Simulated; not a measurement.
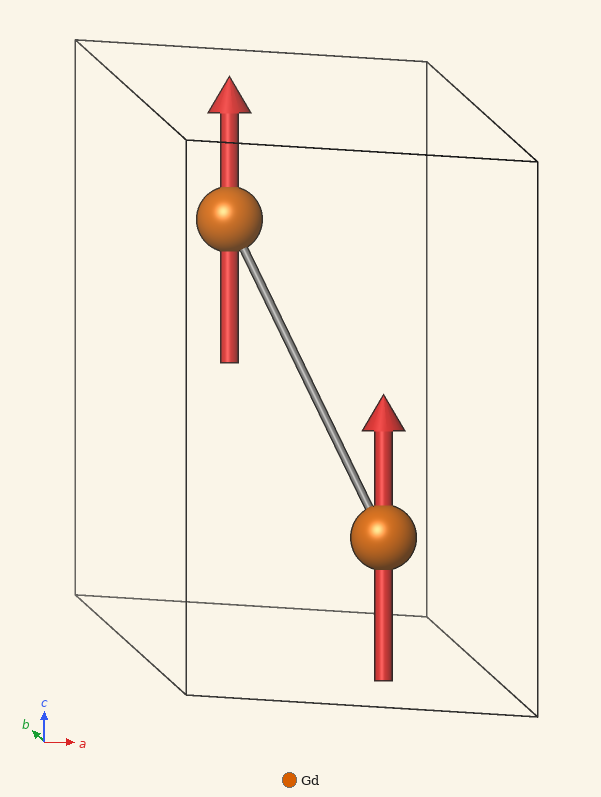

View slightly off an axis, drawn as a ball-and-stick model. The simulation cell is outlined; an atom on or near a face, edge or corner is repeated at each equivalent position. Arrows are the site magnetic moments above 0.25 μB; longer means larger, and red and blue are up and down (without spin-orbit coupling the axis itself is arbitrary).

This is the state reached for Gd. Computational set-up: DFT PBE+U, scalar-relativistic, plane waves, PAW, a kinetic-energy cutoff of 600 eV, 8×8×4 k-mesh, Gaussian smearing of 0.05 eV, U_eff = 6.00 eV on Gd f, collinear spins.

### What order do the moments form, and how large are they?

Ferromagnetic (within this cell). Site moments: 2 Gd +7.5 μB. The net spin moment of the whole cell is 15.7 μB, including what lies between the atoms and on sites without an arrow.

Starting structure: the standard structure of this element. The cell was then strained or its atoms displaced on purpose. It went into a calculation with the program.

Run time: the PBE+U single point behind this (2 atoms in its input) took 5.3 s of wall time on 4 threads (processor not recorded). Launch command: `dft run input.yaml --threads 4 --pin off --max-ram 8192MiB --backend cpu --events-out ev --progress --plain --runs-dir out`. The program was a development build.
